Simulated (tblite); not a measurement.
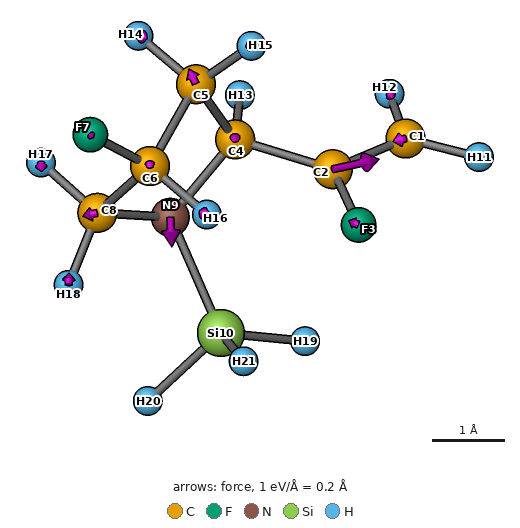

Starting geometry of C$_{6}$H$_{11}$F$_{2}$NSi with the computed forces as purple arrows. Style: ball-and-stick. Shown at a tilt.

Theory: tblite 0.8.0, GFN2-xTB geometry optimisation, gas phase. 

What follows when this structure is relaxed?

Answer. It isn't relaxed: the largest force vector, on C2, is 3.88 eV/Å. The final displacements have little in common with the starting forces (cosine between the two patterns 0.13). The largest move after the best rigid fit is that of H18, 2.06 Å. By element the largest moves are H 2.06 Å, F 1.19 Å, C 1.03 Å, Si 0.85 Å, N 0.44 Å. Among the contacts that change: C2–Si10 2.826 → 3.444 Å, N9–Si10 1.765 → 1.716 Å, C2–C4 1.470 → 1.507 Å, C6–C8 1.500 → 1.536 Å. Bond angles that change, for instance: C8–N9–Si10 108.6° → 123.9°, F3–C2–C4 126.4° → 113.8°, C1–C2–C4 118.0° → 127.0°. Among other motions, torsion angles change about C6–C8 by about 65°, C5–C6 by about 40°, C2–C4 by about 20°. Over 233 geometry steps the energy falls by 86.0 kJ/mol.

Run time: the GFN2-xTB geometry optimisation behind this (21 atoms in its input) took 2.2 s on one thread of Arm Neoverse V1, with a peak memory of 0.18 GiB. The host was shared with other jobs.
